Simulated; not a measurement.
# Ionisation potential and electron affinity of PtSe2 (1T monolayer)

How far do hybrids and GW move each band edge of PtSe2 (1T monolayer) on an absolute scale?

Program: an electronic-structure code. Level of theory: density functionals and G0W0, plane waves, PAW, Coulomb interaction cut off across the vacuum. Results are calculated unless marked as measured.

**1. The structure**

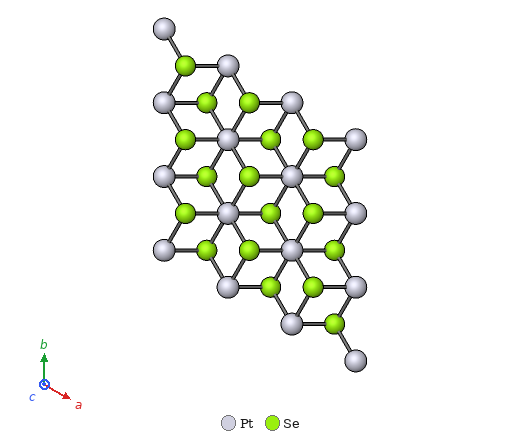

Start, viewed from above; platinum light grey, selenium green. 3×3×1 cells are drawn. Some periodic images of atoms are drawn too.

The cell holds 3 atoms: 1 Pt and 2 Se. Its edges and angles: a = 3.703 Å, b = 3.703 Å, c = 28.400 Å, α = 90.0°, β = 90.0°, γ = 120.0°. Vacuum lies along c.

The structure was relaxed with PBEsol. The runs that relaxed it are not among those shown. Spin-orbit coupling is left out unless a step names it. The Coulomb interaction is cut off across the vacuum.

**2. PBEsol, 6×6×1 mesh**

Levels along a band path, at the cheap level, show where the edges lie and whether the meshes to come will hold them.

This step: DFT, PBEsol, plane waves, PAW; PAW set soft_1.

Contents of input.yaml:

```yaml
crystal:
  lattice:
    - [3.7031659121, 0.0, 0.0]
    - [-1.851582956, 3.2070357543, 0.0]
    - [0.0, 0.0, 28.4]
  atoms:
    - { symbol: Pt, position: [0.0, 0.0, 0.5] }
    - { symbol: Se, position: [0.3333333333, 0.6666666667, 0.5454944555] }
    - { symbol: Se, position: [0.6666666667, 0.3333333333, 0.4545055445] }
  periodic: [true, true, false]
kpoints:
  mp_grid: { grid: [6, 6, 1] }
  band_path:
    path:
      - [0, 0, 0]
      - [0.5, 0, 0]
      - [0.3333333333333, 0.3333333333333, 0]
      - [0, 0, 0]
    npoints: 10
hamiltonian:
  xc: pbesol
  pseudopotentials: { kind: paw, paw: { folder: soft_1 }, xc_functional: pbe }
scf:
  occupations: { method: fermi_dirac, width: 0.02 }
  n_extra_bands: 5
output:
  eigenvalues: true
  forces: true
  stress: true
  write_density: true
  write_potential: true
  elf: true
  volumetric_format: npy
```

Run with:

```console
$ dft run input.yaml --threads 3 --pin off --max-ram 92160MiB --backend cuda --events-out ev --progress --plain --runs-dir out --devices 1 --max-vram 13GiB
```

Numbers of over 12 decimals in the logs are rounded to 6 here.

What it wrote:

```text
scf.n_extra_bands = 5 over 25 filled bands (N_el = 50.0): the run solves 30 bands
GPUs: using 1 of 1 available (devices: 1).
Engine: dft, x86_64-unknown-linux-gnu
Pseudopotentials: kind: paw
Pseudopotential: Pt, paw, valence charge 18, recommended cutoff 420 eV (normal), soft_1/Pt.paw
Pseudopotential: Se, paw, valence charge 16, recommended cutoff 420 eV (normal), soft_1/Se.paw
Functional definition: PBEsol
  exchange = pbesol_x
  correlation = pbesol_c
device memory: the entry about to start is reckoned to put 4.2 GiB on a device that reports 36.9 GiB free (of which the cap on the GPU budget leaves the run 13.0 GiB)
GPU FFT provider: cuFFT
GPU libraries: cuBLAS 13.8.2, cuFFT 12.4.0, cuSOLVER 12.3.4
Crystal: 3 atoms, lattice volume = 337.284 Å³
Basis set: ecut = 420 eV, 6635 PW (Γ), exchange–correlation on 50×50×384 points (8 copies of the dense FFT grid, shifted against one another)
Bands: 30, of which v1, the nominal top of the filled ones, is band 25 counted from 1 (24 counted from 0)
Symmetry: 12 space group operations
Space group: P-3m1 (ITA 164), of the structure as read, at distance tolerance 7.0e-5 Å
k-points: 7 of 36
Non-local potential: Pt, projectors of the file, l = 0: 3, l = 1: 2, l = 2: 2, l = 3: 1
Non-local potential: Se, projectors of the file, l = 0: 2, l = 1: 2, l = 2: 3, l = 3: 1
PAW form: soft (Blöchl's): semilocal exchange-correlation on the pseudo side does not see the compensation charge
PAW frozen core: Pt, regenerated for the run's functional, and the local potential with it (the file was generated under x = pbe(κ = 0.804, μ = 0.219515), c = pbe(β = 0.066725))
PAW frozen core: Se, regenerated for the run's functional, and the local potential with it (the file was generated under x = pbe(κ = 0.804, μ = 0.219515), c = pbe(β = 0.066725))
PAW one-centre angular grid: Pt, 590 points (default); XC on 64 Gauss nodes
PAW one-centre angular grid: Se, 590 points (default); XC on 64 Gauss nodes
Initial density: superposition of atomic densities (neutral atoms: chi_scale 0, normalization atom)
Initial wavefunctions: pseudopotential atomic-orbital guess
GPU buffer pool allocated for 120000 grid points (all kernels)
GPU transforms: local potential and band sums: pruned to the plane-wave sphere, on 25×25×192
Functional: x = pbesol(κ = 0.804, μ = 0.123457), c = pbesol(β = 0.046)
SCF iter   1: F=—  HF=-23235.814423 eV  |F-HF|=—  |Δ(HF+E_count)|=         —  Δρ=3.51e-2  dr2=4.49e0  ethr=3.10e-3  ⟨swp⟩=13.1  Hψ=1288  notcnv=0
preconditioner: auto → Resta (q_TF=auto, 1.985 Å⁻¹)  ε∞=2.0  [insulator: Δε(μ)=1.869 eV  Ē_g=9.471 eV  σ=0.020 eV  W_gap=1.00  n_scr=34 (ndim 8)  ℏωp=9.5 eV  f_vac=0.778  D(μ)=0.00/eV (n_scr^D=0)  ε∞_Penn≈2.0  vacuum switching on, ρ_ref=6.5e-3 e/Å³]
SCF iter   2: F=—  HF=-23235.525124 eV  |F-HF|=—  |Δ(HF+E_count)|=   2.89e-1  Δρ=2.12e-2  dr2=3.03e0  ethr=3.10e-3  ⟨swp⟩=4.1  Hψ=592  notcnv=0  defer=7
SCF iter   3: F=—  HF=-23234.947750 eV  |F-HF|=—  |Δ(HF+E_count)|=   5.77e-1  Δρ=8.23e-3  dr2=9.40e-2  ethr=3.10e-3  ⟨swp⟩=3.0  Hψ=437  notcnv=0  defer=6
SCF iter   4: F=—  HF=-23234.921575 eV  |F-HF|=—  |Δ(HF+E_count)|=   2.62e-2  Δρ=7.32e-4  dr2=7.85e-4  ethr=1.88e-4  ⟨swp⟩=3.9  Hψ=458  notcnv=0  defer=7
SCF iter   5: F=—  HF=-23234.921451 eV  |F-HF|=—  |Δ(HF+E_count)|=   1.24e-4  Δρ=2.29e-4  dr2=1.38e-4  ethr=1.57e-6  ⟨swp⟩=3.9  Hψ=543  notcnv=0  defer=7
SCF iter   6: F=—  HF=-23234.921463 eV  |F-HF|=—  |Δ(HF+E_count)|=   1.18e-5  Δρ=7.47e-5  dr2=1.63e-5  ethr=2.77e-7  ⟨swp⟩=4.0  Hψ=506  notcnv=0  defer=7
SCF iter   7: F=—  HF=-23234.921705 eV  |F-HF|=—  |Δ(HF+E_count)|=   2.42e-4  Δρ=1.61e-5  dr2=1.01e-6  ethr=3.26e-8  ⟨swp⟩=2.9  Hψ=414  notcnv=0  defer=7
SCF iter   8: F=-23234.921706 eV  HF=-23234.921706 eV  |F-HF|=4.70e-8  |Δ(HF+E_count)|=   8.82e-7  Δρ=5.88e-6  dr2=8.03e-8  ethr=2.00e-10  ⟨swp⟩=26.7  Hψ=2467  notcnv=0
SCF 1 converged in 8 iterations: F = -23234.921706 eV  dr2 = 8.03e-8
[...]
device memory: the entry about to start is reckoned to put 3.0 GiB on a device that reports 37.7 GiB free (of which the cap on the GPU budget leaves the run 13.0 GiB)
NSCF: frozen V_eff on 31 k-points
WARN: The output density's exchange-correlation potential varies sharply where the density is thin. Do not read a vacuum level from v_tot or v_xc, or from such a field of the output density. On a cell that repeats whose density bears no net charge and no dipole along the vacuum's axis use v_es (v_loc + v_h of the components); under efield.dipole_correction with no amplitude use v_es + v_field, which holds any externa [...]
SCF converged after 8 iterations
Free energy (F): -23234.921706 eV
Harris-Foulkes:  -23234.921706 eV  (|F-HF|=4.70e-8)
Internal energy: -23234.921706 eV  (E = F + TS)
E sigma→0 (E₀):  -23234.921706 eV
Fermi energy:    -4.906048 eV
--- Per-component energies (eV) ---
  E_band       = -1853.370058
  E_kinetic    = 817.395352
  E_local      = -117399.662113  (includes V_loc(G=0)·N_el)
  E_nonlocal   = -497.857002
  E_hartree    = 58188.880228
  E_xc         = -399.680220
  E_vxc        = -450.904203  (∫ρ·V_xc dr)
  E_paw        = -13519.148257  (= ΣΔE_a)
  E_vpaw       = -700.087284  (= ΣTr[D̂ρ^β])
  E_aug_tail   = 0.000393  (compensation charges beyond the density's cutoff)
  E_ewald      = 49572.845979
  E_core_change = 2.303935  (= ΣΔE_core)
  E_smearing   = -0.000000  (= −TS)
  E_closure    = -0.000000  (closes the sum)
  Σ components = -23234.921706   (vs F -23234.921706, Δ=0.00e0)
--- Forces (eV/Å), atoms counted from 1 ---
  atom   1  Pt     0.00000000    -0.00000000     0.00000000
  atom   2  Se    -0.00000000     0.00000000     0.00666296
  atom   3  Se     0.00000000    -0.00000000    -0.00666296
  max |Σ_I F_I| component: 1.73e-18 eV/Å
--- 2D stress c σ (N/m, compression-positive) ---
        0.010643      -0.000000       0.000000
        0.000000       0.010643       0.000000
        0.000000       0.000000       0.000000
  P = ½ c Tr σ = 0.0106 N/m
--- Band table (eV; the first three rows and the last of 7) ---
  k-point 0: bands = [... 21 lower, -6.9665, -6.3555, -5.7516, -5.7516, -2.6584, -2.6584, -1.1033 (-1.1035°), -0.5077, ... 1 higher]
  k-point 1: bands = [... 21 lower, -7.7211, -5.9572, -5.8963, -5.8251, -4.0597, -3.0004, -0.2759 (-0.2773°), 0.0153, ... 1 higher]
  k-point 2: bands = [... 21 lower, -8.0814, -7.1383, -6.6317, -6.2995, -3.8926, -3.0427, -0.7549, 0.8598, ... 1 higher]
  k-point 6: bands = [... 21 lower, -8.3513, -8.0512, -6.7271, -6.7271, -3.8997, -3.8997, 0.4754, 2.5005, ... 1 higher]
  ° read free of the cell's end (the report's vacuum.weakly_bound_levels)
```

It took 9.5 s on 1 × NVIDIA H100 80GB HBM3 (shared by 6 runs) with 3 threads of AMD EPYC 7R13 (Zen 3), shared host; peak memory 1 GiB; 12 s of CPU time.

In the SCF lines HF is the Harris–Foulkes energy and dr2 the Hartree energy of the density residual, in eV; the loop may stop once dr2 is under the threshold and the program's other checks hold. Hψ counts applications of the Hamiltonian.

Numbers from this step:

```yaml
filled_bands: 25
gap: 1.424 eV
valence_top_at: k = (0.033, 0.033, 0.000)
conduction_bottom_at: k = (0.250, 0.000, 0.000)
least_direct_gap: 1.587 eV
cell_height: 28.40 Å
thickness_between_outer_atoms: 2.584 Å
ionisation_potential_top_face: 5.748 eV
electron_affinity_top_face: 4.323 eV
```

The gap is indirect, with the least direct gap 0.16 eV higher.

The planar mean of the electrostatic potential energy by height above the sheet's middle:

```csv
height above the sheet's middle (Å),planar mean of the electrostatic potential energy (eV)
-5,-0.00101
-4,-0.0173
-3,-0.295
-2,-5.16
-1,-9.25
0,-17.9
1,-9.25
2,-5.16
3,-0.295
4,-0.0173
5,-0.00101
```

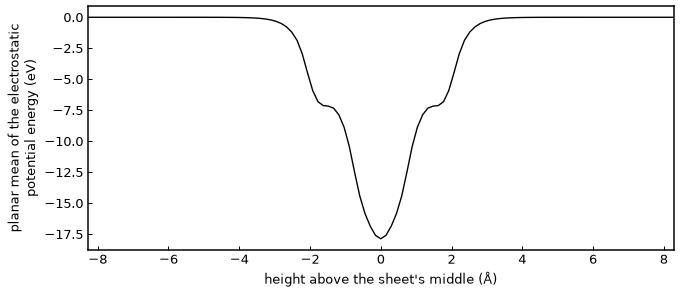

Planar mean of the electrostatic potential energy, plotted against height above the sheet's middle.

**3. r2SCAN, 9×9×1 mesh**

r2SCAN sits between gradient functionals and hybrids in what it does to gaps, at little more than semilocal cost.

This step: DFT, r2SCAN, plane waves, PAW; PAW set soft_1.

Contents of input.yaml:

```yaml
crystal:
  lattice:
    - [3.7031659121, 0.0, 0.0]
    - [-1.851582956, 3.2070357543, 0.0]
    - [0.0, 0.0, 28.4]
  atoms:
    - { symbol: Pt, position: [0.0, 0.0, 0.5] }
    - { symbol: Se, position: [0.3333333333, 0.6666666667, 0.5454944555] }
    - { symbol: Se, position: [0.6666666667, 0.3333333333, 0.4545055445] }
  periodic: [true, true, false]
kpoints:
  mp_grid: { grid: [9, 9, 1] }
  band_path:
    path:
      - [0.0, 0.0, 0.0]
      - [0.5, 0.0, 0.0]
      - [0.3333333333, 0.3333333333, 0.0]
      - [0.0333333333, 0.0333333333, 0.0]
      - [0.25, 0.0, 0.0]
      - [0.2, 0.0, 0.0]
    npoints: 1
hamiltonian:
  xc: r2scan
  pseudopotentials: { kind: paw, paw: { folder: soft_1 } }
scf:
  occupations: { method: fixed }
  n_extra_bands: 5
output:
  eigenvalues: true
  forces: true
  stress: true
```

What it wrote:

```text
[...]
GPUs: using 1 of 1 available (devices: 1).
[...]
GPU FFT provider: cuFFT
GPU libraries: cuBLAS 13.8.2, cuFFT 12.4.0, cuSOLVER 12.3.4
Crystal: 3 atoms, lattice volume = 337.284 Å³
Basis set: ecut = 500 eV, 8587 PW (Γ), exchange–correlation on 120×120×864 points (64 copies of the dense FFT grid, shifted against one another)
Bands: 30, of which v1, the nominal top of the filled ones, is band 25 counted from 1 (24 counted from 0)
Symmetry: 12 space group operations
[...]
k-points: 12 of 81
[...]
GPU buffer pool allocated for 194400 grid points (all kernels)
GPU transforms: local potential: pruned to the plane-wave sphere, on 27×27×216; band sums: pruned to the plane-wave sphere, on 30×30×216
[...]
--- Forces (eV/Å), atoms counted from 1 ---
  atom   1  Pt    -0.00000000     0.00000000    -0.00000000
  atom   2  Se    -0.00000000     0.00000000     0.32228424
  atom   3  Se     0.00000000    -0.00000000    -0.32228424
  max |Σ_I F_I| component: 5.55e-17 eV/Å
--- 2D stress c σ (N/m, compression-positive) ---
        0.842665      -0.000000       0.000000
       -0.000000       0.842665       0.000000
        0.000000       0.000000       0.000000
  P = ½ c Tr σ = 0.8427 N/m
--- Band table (eV; the first three rows and the last of 12) ---
  k-point 0: bands = [... 21 lower, -7.2508, -6.5785, -6.0106, -6.0106, -2.7140, -2.7140, -0.6448 (-0.6457°), -0.1422, ... 1 higher]
  k-point 1: bands = [... 21 lower, -7.6809, -6.3527, -6.0874, -6.0209, -3.5049, -2.9094, -0.2379 (-0.2410°), 0.1108, ... 1 higher]
  k-point 2: bands = [... 21 lower, -8.2460, -6.4344, -6.2723, -6.1350, -4.3485, -3.1329, 0.3181 (0.3165°), 0.5403, ... 1 higher]
  k-point 11: bands = [... 21 lower, -8.7560, -8.3238, -7.0500, -7.0500, -3.9339, -3.9339, 0.7117, 2.9674, ... 1 higher]
  ° read free of the cell's end (the report's vacuum.weakly_bound_levels)
[key lines of the parts left out:]
SCF converged after 8 iterations
Free energy (F): -23495.838041 eV
Fermi energy:    -6.010574 eV
```

The job ended after 7.1 s (1 × NVIDIA H100 80GB HBM3 (shared by 6 runs) with 3 threads; peak memory 1.5 GiB).

This step gave:

```yaml
gap: 1.660 eV
valence_top_at: k = (0.033, 0.033, 0.000)
conduction_bottom_at: k = (0.000, 0.222, 0.000)
least_direct_gap: 1.787 eV
cell_height: 28.40 Å
thickness_between_outer_atoms: 2.584 Å
ionisation_potential_top_face: 6.008 eV
electron_affinity_top_face: 4.349 eV
```

The gap stands +0.24 eV against PBEsol.

**4. HSE06, 6×6×1 mesh**

HSE06 mixes in a quarter of exact exchange at short range. Exchange couples all pairs of k points, which makes a full band path dear, so levels are read on the mesh and at chosen points.

This step: DFT, HSE06, plane waves, PAW; PAW set soft_1.

input.yaml: that of step 3 with these lines changed.

```diff
@@ -11,3 +11,3 @@
 kpoints:
-  mp_grid: { grid: [9, 9, 1] }
+  mp_grid: { grid: [6, 6, 1] }
   band_path:
@@ -22,3 +22,3 @@
 hamiltonian:
-  xc: r2scan
+  xc: hse06
   pseudopotentials: { kind: paw, paw: { folder: soft_1 } }
@@ -27,5 +27,4 @@
   n_extra_bands: 5
+  convergence: { dr2_threshold: 1.0e-10 }
 output:
   eigenvalues: true
-  forces: true
-  stress: true
```

What it wrote:

```text
[...]
GPUs: using 1 of 1 available (devices: 1).
[...]
davidson cushion auto → on  (no smearing: the cushion is to keep the highest requested band from converging to the state above it; pin scf.eigensolver.cushion to override)
[...]
GPU FFT provider: cuFFT
GPU libraries: cuBLAS 13.8.2, cuFFT 12.4.0, cuSOLVER 12.3.4
Crystal: 3 atoms, lattice volume = 337.284 Å³
Basis set: ecut = 420 eV, 6635 PW (Γ)
[...]
k-point 0: bands = [... 21 lower, -7.8816, -6.7946, -6.1765, -6.1765, -2.4128, -2.4128, -0.8322, -0.3448, ... 1 higher]
  k-point 1: bands = [... 21 lower, -8.6085, -6.6137, -6.3598, -6.3492, -3.8853, -2.7428, -0.1456, 0.0701, ... 1 higher]
  k-point 2: bands = [... 21 lower, -9.0765, -7.9205, -7.3083, -6.9045, -3.7059, -2.7726, -0.2912, 1.1354, ... 1 higher]
  k-point 6: bands = [... 21 lower, -9.6742, -8.6870, -7.6436, -7.6436, -3.6625, -3.6625, 1.0663, 2.8966, ... 1 higher]
  the weakly bound empty levels are not read free of the cell's end (exact_exchange)
[key lines of the parts left out:]
Free energy (F): -23469.229209 eV
Fermi energy:    -6.176517 eV
```

Wall time 34 s (1 × NVIDIA H100 80GB HBM3 (shared by 6 runs) with 3 threads); peak memory 1.6 GiB; 50 s of CPU time.

This step gave:

```
gap                             : 2.020 eV
valence top at                  : Γ
conduction bottom at            : k = (0.250, 0.000, 0.000)
least direct gap                : 2.216 eV
ionisation potential (top face) : 6.176 eV
electron affinity (top face)    : 4.156 eV
```

The gap stands +0.60 eV against PBEsol.

**5. PBE0, 6×6×1 mesh**

PBE0 keeps its quarter of exact exchange at all distances, which suits crystals with ε∞ near 4 best.

This step: DFT, PBE0, plane waves, PAW; PAW set soft_1.

input.yaml: that of step 4 with these lines changed.

```diff
@@ -22,3 +22,3 @@
 hamiltonian:
-  xc: hse06
+  xc: pbe0
   pseudopotentials: { kind: paw, paw: { folder: soft_1 } }
@@ -27,3 +27,2 @@
   n_extra_bands: 5
-  convergence: { dr2_threshold: 1.0e-10 }
 output:
```

What it wrote:

```text
[...]
GPUs: using 1 of 1 available (devices: 1).
[...]
GPU FFT provider: cuFFT
GPU libraries: cuBLAS 13.8.2, cuFFT 12.4.0, cuSOLVER 12.3.4
Crystal: 3 atoms, lattice volume = 337.284 Å³
Basis set: ecut = 420 eV, 6635 PW (Γ)
Bands: 30, of which v1, the nominal top of the filled ones, is band 25 counted from 1 (24 counted from 0)
Symmetry: 12 space group operations
[...]
k-points: 7 of 36
[...]
k-point 0: bands = [... 21 lower, -8.2877, -7.1680, -6.5106, -6.5106, -2.0643, -2.0643, -0.5525, -0.1313, ... 1 higher]
  k-point 1: bands = [... 21 lower, -9.0130, -6.9771, -6.7006, -6.6903, -3.5725, -2.3958, 0.0978, 0.2740, ... 1 higher]
  k-point 2: bands = [... 21 lower, -9.4874, -8.3026, -7.6713, -7.2607, -3.3735, -2.4166, 0.0648, 1.3947, ... 1 higher]
  k-point 6: bands = [... 21 lower, -10.0959, -9.0568, -8.0312, -8.0312, -3.3130, -3.3130, 1.4452, 3.2536, ... 1 higher]
  the weakly bound empty levels are not read free of the cell's end (exact_exchange)
[key lines of the parts left out:]
Free energy (F): -23466.292682 eV
Fermi energy:    -6.510605 eV
```

Run time: 31 s. Hardware: 1 × NVIDIA H100 80GB HBM3 (shared by 6 runs) with 3 threads; peak memory 1.6 GiB; 33 s of CPU time.

Numbers from this step:

```
gap                             : 2.644 eV
valence top at                  : Γ
conduction bottom at            : k = (0.250, 0.000, 0.000)
least direct gap                : 2.843 eV
ionisation potential (top face) : 6.511 eV
electron affinity (top face)    : 3.866 eV
```

The gap stands +1.22 eV against PBEsol.

**6. G0W0@PBEsol, 170 bands, 6×6×1 mesh**

G0W0 replaces the xc potential by the self-energy, built once from these orbitals. Only a window of levels is corrected, while the sums run over the empty bands that the input names. This step takes PAW set soft_1 files.

This step: G0W0 on PBEsol, plane waves, PAW; PAW set soft_1.

Contents of input.yaml:

```yaml
crystal:
  lattice:
    - [3.7031659121, 0.0, 0.0]
    - [-1.851582956, 3.2070357543, 0.0]
    - [0.0, 0.0, 28.4]
  atoms:
    - { symbol: Pt, position: [0.0, 0.0, 0.5] }
    - { symbol: Se, position: [0.3333333333, 0.6666666667, 0.5454944555] }
    - { symbol: Se, position: [0.6666666667, 0.3333333333, 0.4545055445] }
  periodic: [true, true, false]
kpoints:
  mp_grid: { grid: [6, 6, 1] }
hamiltonian:
  xc: pbesol
  pseudopotentials: { kind: paw, paw: { folder: soft_1 }, xc_functional: pbe }
scf:
  occupations: { method: fixed }
gw:
  n_empty_bands: 145
  ecut_chi: 33.0
  qp_bands: [v2, c2]
  qp_kpoints: band_edges
  screening: { model: contour_deformation }
```

What it wrote:

```text
GPUs: using 1 of 1 available (devices: 1).
[...]
GPU FFT provider: cuFFT
GPU libraries: cuBLAS 13.8.2, cuFFT 12.4.0, cuSOLVER 12.3.4
Crystal: 3 atoms, lattice volume = 337.284 Å³
Basis set: ecut = 420 eV, 6635 PW (Γ)
Bands: 30, of which v1, the nominal top of the filled ones, is band 25 counted from 1 (24 counted from 0)
Symmetry: 12 space group operations
[...]
k-points: 7 of 36
[...]
1    27     -3.0003   -16.3437    -2.7578   -20.0554  0.6967    -1.9852    -2.0463  root
[...]
6    24     -6.7271   -25.1849     3.6802   -21.5291  0.6941    -6.7027    -6.7027  root
     6    25     -6.7271   -25.1849     3.6802   -21.5291  0.6941    -6.7027    -6.7027  root
     6    26     -3.8997   -15.7059    -2.6409   -19.2546  0.7172    -2.9466    -2.9918  root
     6    27     -3.8997   -15.7059    -2.6409   -19.2546  0.7172    -2.9466    -2.9918  root
[key lines of the parts left out:]
SCF converged after 8 iterations
Free energy (F): -23234.921715 eV
Fermi energy:    -5.751531 eV
```

Wall time 12 s (1 × NVIDIA H100 80GB HBM3 (shared by 6 runs) with 3 threads); peak memory 1.3 GiB; 19 s of CPU time.

This step gave:

```yaml
bands_summed: 170
plane_waves_in_the_screening_matrix: 141
g0w0_gap_on_the_mesh: 2.419 eV
k_of_the_valence_top: 0, 0, 0
k_of_the_conduction_bottom: 0, 0.1667, 0
starting_gap_on_the_mesh: 1.692 eV
least_direct_g0w0_gap_on_the_computed_points: 2.514 eV
```

The gap on the mesh goes from 1.69 eV to 2.42 eV, a correction of +0.73 eV. Between the two edge states, bare exchange in place of the xc potential would open the gap by 4.63 eV, and correlation takes back 3.90 eV. The start differs from the 1.42 eV found before because this mesh misses an edge.

[end of part 1 of 2]

[Paths, hosts, dates, memory and timing lines, banners, echoed tables and standing remarks are left out of the program output.]

[Logs are printed without paths, hosts, clocks, repeated set-up lines and the standing remarks that a program may print on its own settings, such as how far it seeks lower states.]

[Runs of the session that timed out or met a known fault of the program may be left out.]

[Cells called generated may have been cut or substituted from an entry of the Crystallography Open Database or the Materials Project.]

[Hosts, paths, dates, database ids (printed as entryN), source tags and the programs' standing remarks are cut or masked in the printed files.]
